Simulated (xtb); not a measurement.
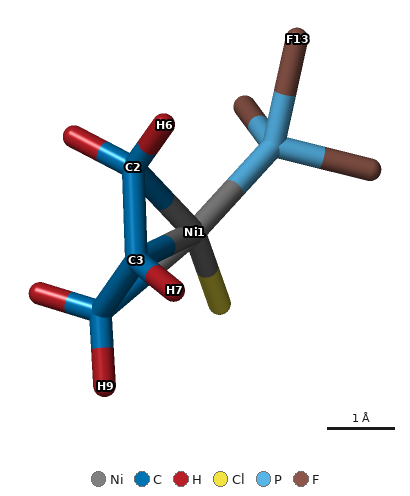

**Figure 1.** The starting structure (stick view, seen at a tilt; atoms are numbered from 1 in the order of the input). Sticks mark near contacts. Bond lengths as drawn: Cl–Ni 2.12 Å, C–C 1.39 to 1.40 Å, C–H 1.04 to 1.14 Å, C–Ni 1.91 to 1.99 Å, F–P 1.51 to 1.69 Å and Ni–P 2.11 Å.

C$_{3}$H$_{5}$ClF$_{3}$NiP: geometry relaxation (part 1 of 4)

C$_{3}$H$_{5}$ClF$_{3}$NiP (Ni(allyl)Cl(PF3)), computed with GFN1-xTB (xtb 6.7.1 later snapshot).

### What the program printed
```
* xtb version 6.7.1
   ID    Z sym.   atoms
    1   28 Ni     1
    2    6 C      2-4
    3    1 H      5-9
    4   17 Cl     10
    5   15 P      11
    6    9 F      12-14

           -------------------------------------------------
          |                Calculation Setup                |
           -------------------------------------------------

          program call               : xtb geom.xyz --gfn 1 --input xtb.inp --opt tight -P 1
          coordinate file            : geom.xyz
          omp threads                :                     1

           -------------------------------------------------
          |                 G F N 1 - x T B                 |
           -------------------------------------------------

      * Hamiltonian:
        H0-scaling (s, p, d)           1.850000    2.250000    2.000000
        zeta-weighting                 0.000000
      * Dispersion:
        s8                             2.400000
        a1                             0.630000
        a2                             5.000000
        s9                             0.000000
      * Repulsion:
        kExp                           1.500000
        rExp                           1.000000
      * Coulomb:
        alpha                          2.000000
        third order                    atomic
        anisotropic                    false
      * Halogen bond correction:
        rad-scale                      1.300000
        damping                        0.440000

          ...................................................
          :                      SETUP                      :
          :.................................................:
          :  # basis functions                  64          :
          :  # atomic orbitals                  61          :
          :  # shells                           31          :
          :  # electrons                        60          :
          :  # halogen bonds                     1          :
          :  max. iterations                   250          :
          :  Hamiltonian                  GFN1-xTB          :
          :  restarted?                      false          :
          :  GBSA solvation                  false          :
          :  PC potential                    false          :
          :  electronic temp.          300.0000000     K    :
          :  accuracy                    1.0000000          :
          :  -> integral cutoff          0.2500000E+02      :
          :  -> integral neglect         0.1000000E-07      :
          :  -> SCF convergence          0.1000000E-05 Eh   :
          :  -> wf. convergence          0.2000000E-04 e    :
          :  Broyden damping             0.4000000          :
          :  net charge                          0          :
          :  unpaired electrons                  0          :
          ...................................................

 iter      E             dE          RMSdq      gap      omega  full diag
   1    -35.6861846 -0.356862E+02  0.945E+00    3.01       0.0  T
   2    -35.6936836 -0.749907E-02  0.586E+00    2.04       1.0  T
   3    -34.7696941  0.923989E+00  0.523E+00    2.37       1.0  T
   4    -35.1358902 -0.366196E+00  0.333E+00    2.70       1.0  T
   5    -35.7729066 -0.637016E+00  0.775E-01    2.38       1.0  T
   6    -35.8003192 -0.274126E-01  0.311E-01    2.39       1.0  T
   7    -35.8044206 -0.410141E-02  0.286E-02    2.38       1.0  T
   8    -35.8044105  0.100386E-04  0.269E-02    2.39       1.0  T
   9    -35.8044403 -0.297227E-04  0.435E-03    2.38       6.1  T
  10    -35.8044409 -0.666930E-06  0.185E-03    2.38      14.5  T
  11    -35.8044411 -0.157791E-06  0.228E-04    2.38     117.0  T
  12    -35.8044411 -0.118337E-08  0.927E-05    2.38     288.2  T
  13    -35.8044411 -0.329187E-09  0.197E-05    2.38    1359.5  T

   *** convergence criteria satisfied after 13 iterations ***

         #    Occupation            Energy/Eh            Energy/eV
      -------------------------------------------------------------
         1        2.0000           -0.9513515             -25.8876
       ...           ...                  ...                  ...
        24        2.0000           -0.4832801             -13.1507
        25        2.0000           -0.4788849             -13.0311
        26        2.0000           -0.4545620             -12.3693
        27        2.0000           -0.4383769             -11.9288
        28        2.0000           -0.4342580             -11.8168
        29        2.0000           -0.4311006             -11.7308
        30        2.0000           -0.4283466             -11.6559 (HOMO)
        31                         -0.3407199              -9.2715 (LUMO)
        32                         -0.2866523              -7.8002
        33                         -0.2533923              -6.8952
        34                         -0.2159554              -5.8764
        35                         -0.1463375              -3.9820
       ...                                ...                  ...
        61                          2.4082640              65.5322
      -------------------------------------------------------------
                  HL-Gap            0.0876267 Eh            2.3844 eV
             Fermi-level           -0.3845332 Eh          -10.4637 eV

 SCC (total)                   0 d,  0 h,  0 min,  0.020 sec
 SCC setup                      ...        0 min,  0.000 sec (  0.574%)
 Dispersion                     ...        0 min,  0.000 sec (  0.253%)
 classical contributions        ...        0 min,  0.000 sec (  0.085%)
 integral evaluation            ...        0 min,  0.004 sec ( 20.797%)
 iterations                     ...        0 min,  0.008 sec ( 39.867%)
 molecular gradient             ...        0 min,  0.007 sec ( 37.508%)
 printout                       ...        0 min,  0.000 sec (  0.836%)

         :::::::::::::::::::::::::::::::::::::::::::::::::::::
         ::                     SUMMARY                     ::
         :::::::::::::::::::::::::::::::::::::::::::::::::::::
         :: total energy             -35.618475067580 Eh    ::
         :: gradient norm              0.130134642988 Eh/a0 ::
         :: HOMO-LUMO gap              2.384444113049 eV    ::
         ::.................................................::
         :: SCC energy               -35.804441091955 Eh    ::
         :: -> electrostatic           0.032664460029 Eh    ::
         :: repulsion energy           0.192862126089 Eh    ::
         :: dispersion energy         -0.006896101714 Eh    ::
         :: halogen bond corr.         0.000000000000 Eh    ::
         :: add. restraining           0.000000000000 Eh    ::
         :: total charge              -0.000000000000 e     ::
         :::::::::::::::::::::::::::::::::::::::::::::::::::::

      -----------------------------------------------------------
     |                   =====================                   |
     |                        A N C O P T                        |
     |                   =====================                   |
     |               Approximate Normal Coordinate               |
     |                Rational Function Optimizer                |
      -----------------------------------------------------------

          ...................................................
          :                      SETUP                      :
          :.................................................:
          :   optimization level             tight          :
          :   max. optcycles                   200          :
          :   ANC micro-cycles                  20          :
          :   degrees of freedom                36          :
          :.................................................:
          :   RF solver                   davidson          :
          :   write xtbopt.log                true          :
          :   linear?                        false          :
          :   energy convergence         0.1000000E-05 Eh   :
          :   grad. convergence          0.8000000E-03 Eh/α :
          :   maximum RF displ.          1.0000000          :
          :   Hlow (freq-cutoff)         0.1000000E-01      :
          :   Hmax (freq-cutoff)         5.0000000          :
          :   S6 in model hess.         20.0000000          :
          ...................................................

generating ANC from exact Hessian ...
Using Lindh-Hessian (2007)
 Shifting diagonal of input Hessian by    2.3643928901538654E-003
 Lowest  eigenvalues of input Hessian
    0.000000    0.000000    0.000000    0.000000    0.000000    0.000000
    0.010000    0.016517    0.027360    0.032144    0.039614    0.055687
    0.065132    0.074975    0.087122    0.114144    0.127665    0.131612
 Highest eigenvalues
    1.550692    1.687606    1.911015    1.976865    2.013739    2.533426

........................................................................
.............................. CYCLE    1 ..............................
........................................................................

 iter      E             dE          RMSdq      gap      omega  full diag
   1    -35.8044411 -0.358044E+02  0.563E-06    2.38       0.0  T
   2    -35.8044411  0.275691E-11  0.710E-06    2.38    3763.6  T
   3    -35.8044411 -0.326139E-11  0.315E-06    2.38    8486.2  T
     SCC iter.                  ...        0 min,  0.002 sec
     gradient                   ...        0 min,  0.007 sec
 * total energy  :   -35.6184751 Eh     change       -0.1324452E-10 Eh
   gradient norm :     0.1301345 Eh/α   predicted     0.0000000E+00 (-100.00%)
   displ. norm   :     0.1982661 α      lambda       -0.1658467E-01
   maximum displ.:     0.0772928 α      in ANC's #19, #17, #6, ...

........................................................................
.............................. CYCLE    2 ..............................
........................................................................

 iter      E             dE          RMSdq      gap      omega  full diag
   1    -35.8008906 -0.358009E+02  0.111E-01    2.42       0.0  T
   2    -35.8012240 -0.333329E-03  0.416E-02    2.41       1.0  T
   3    -35.8011703  0.537063E-04  0.410E-02    2.41       1.0  T
   4    -35.8012427 -0.724126E-04  0.217E-02    2.41       1.2  T
   5    -35.8012579 -0.151940E-04  0.638E-03    2.41       4.2  T
   6    -35.8012581 -0.269890E-06  0.143E-03    2.41      18.7  T
   7    -35.8012582 -0.191650E-07  0.225E-04    2.41     118.6  T
   8    -35.8012582 -0.300112E-09  0.728E-05    2.41     367.1  T
   9    -35.8012582 -0.941114E-10  0.156E-05    2.41    1709.2  T
     SCC iter.                  ...        0 min,  0.005 sec
     gradient                   ...        0 min,  0.007 sec
 * total energy  :   -35.6304078 Eh     change       -0.1193273E-01 Eh
   gradient norm :     0.0700123 Eh/α   predicted    -0.8618303E-02 ( -27.78%)
   displ. norm   :     0.2052203 α      lambda       -0.8865921E-02
   maximum displ.:     0.0779711 α      in ANC's #19, #17, #7, ...

........................................................................
.............................. CYCLE    3 ..............................
........................................................................

 iter      E             dE          RMSdq      gap      omega  full diag
   1    -35.8015956 -0.358016E+02  0.152E-01    2.45       0.0  T
   2    -35.8022702 -0.674606E-03  0.493E-02    2.44       1.0  T
   3    -35.8021703  0.999217E-04  0.560E-02    2.45       1.0  T
   4    -35.8023335 -0.163183E-03  0.190E-02    2.45       1.4  T
   5    -35.8023398 -0.629290E-05  0.787E-03    2.44       3.4  T
   6    -35.8023402 -0.369758E-06  0.187E-03    2.45      14.3  T
   7    -35.8023402 -0.258671E-07  0.345E-04    2.45      77.5  T
   8    -35.8023402 -0.137899E-08  0.828E-05    2.45     322.8  T
   9    -35.8023402 -0.895994E-10  0.220E-05    2.45    1212.2  T
     SCC iter.                  ...        0 min,  0.005 sec
     gradient                   ...        0 min,  0.007 sec
 * total energy  :   -35.6360421 Eh     change       -0.5634351E-02 Eh
   gradient norm :     0.0356213 Eh/α   predicted    -0.4619658E-02 ( -18.01%)
   displ. norm   :     0.1332187 α      lambda       -0.2374385E-02
   maximum displ.:     0.0536306 α      in ANC's #5, #7, #20, ...

........................................................................
.............................. CYCLE    4 ..............................
........................................................................

 iter      E             dE          RMSdq      gap      omega  full diag
   1    -35.8027451 -0.358027E+02  0.941E-02    2.47       0.0  T
   2    -35.8029888 -0.243685E-03  0.293E-02    2.46       1.0  T
   3    -35.8029474  0.414034E-04  0.370E-02    2.46       1.0  T
   4    -35.8030167 -0.693231E-04  0.108E-02    2.46       2.5  T
   5    -35.8030168 -0.164363E-06  0.536E-03    2.46       5.0  T
   6    -35.8030172 -0.329482E-06  0.119E-03    2.46      22.4  T
   7    -35.8030172 -0.100253E-07  0.277E-04    2.46      96.5  T
   8    -35.8030172 -0.445127E-09  0.487E-05    2.46     548.9  T
   9    -35.8030172 -0.957812E-11  0.170E-05    2.46    1572.7  T
     SCC iter.                  ...        0 min,  0.005 sec
     gradient                   ...        0 min,  0.007 sec
 * total energy  :   -35.6376179 Eh     change       -0.1575741E-02 Eh
   gradient norm :     0.0205325 Eh/α   predicted    -0.1208264E-02 ( -23.32%)
   displ. norm   :     0.0939758 α      lambda       -0.8540517E-03
   maximum displ.:     0.0408311 α      in ANC's #3, #5, #21, ...

........................................................................
.............................. CYCLE    5 ..............................
........................................................................

 iter      E             dE          RMSdq      gap      omega  full diag
   1    -35.8056367 -0.358056E+02  0.471E-02    2.48       0.0  T
   2    -35.8056858 -0.490893E-04  0.163E-02    2.47       1.6  T
   3    -35.8056723  0.134898E-04  0.213E-02    2.47       1.3  T
   4    -35.8056948 -0.225063E-04  0.605E-03    2.47       4.4  T
   5    -35.8056948  0.178397E-07  0.311E-03    2.47       8.6  T
   6    -35.8056949 -0.129496E-06  0.665E-04    2.47      40.2  T
   7    -35.8056950 -0.358354E-08  0.174E-04    2.47     153.4  T
   8    -35.8056950 -0.136197E-09  0.239E-05    2.47    1118.3  T
     SCC iter.                  ...        0 min,  0.004 sec
     gradient                   ...        0 min,  0.007 sec
 * total energy  :   -35.6381785 Eh     change       -0.5605623E-03 Eh
   gradient norm :     0.0119120 Eh/α   predicted    -0.4307985E-03 ( -23.15%)
   displ. norm   :     0.0767702 α      lambda       -0.3261434E-03
   maximum displ.:     0.0435238 α      in ANC's #3, #4, #9, ...

........................................................................
.............................. CYCLE    6 ..............................
........................................................................

 iter      E             dE          RMSdq      gap      omega  full diag
   1    -35.8081897 -0.358082E+02  0.167E-02    2.48       0.0  T
   2    -35.8081926 -0.285505E-05  0.744E-03    2.48       3.6  T
   3    -35.8081906  0.199513E-05  0.878E-03    2.48       3.0  T
   4    -35.8081941 -0.356206E-05  0.275E-03    2.48       9.7  T
   5    -35.8081942 -0.107626E-06  0.107E-03    2.48      24.9  T
   6    -35.8081943 -0.100756E-07  0.293E-04    2.48      91.1  T
   7    -35.8081943 -0.707495E-09  0.716E-05    2.48     373.2  T
   8    -35.8081943 -0.198952E-10  0.969E-06    2.48    2757.0  T
     SCC iter.                  ...        0 min,  0.004 sec
     gradient                   ...        0 min,  0.007 sec
 * total energy  :   -35.6384020 Eh     change       -0.2235781E-03 Eh
   gradient norm :     0.0085561 Eh/α   predicted    -0.1640324E-03 ( -26.63%)
   displ. norm   :     0.0778118 α      lambda       -0.1746905E-03
   maximum displ.:     0.0468917 α      in ANC's #3, #4, #9, ...

........................................................................
.............................. CYCLE    7 ..............................
........................................................................
```

The xtb run behind this (14 atoms in its input) needed 0.28 s of wall time on one thread of Arm Neoverse V1. Command: `xtb geom.xyz --gfn 1 --input xtb.inp --opt tight -P 1 > run.log 2> xtb.err`. The host was shared with other jobs.
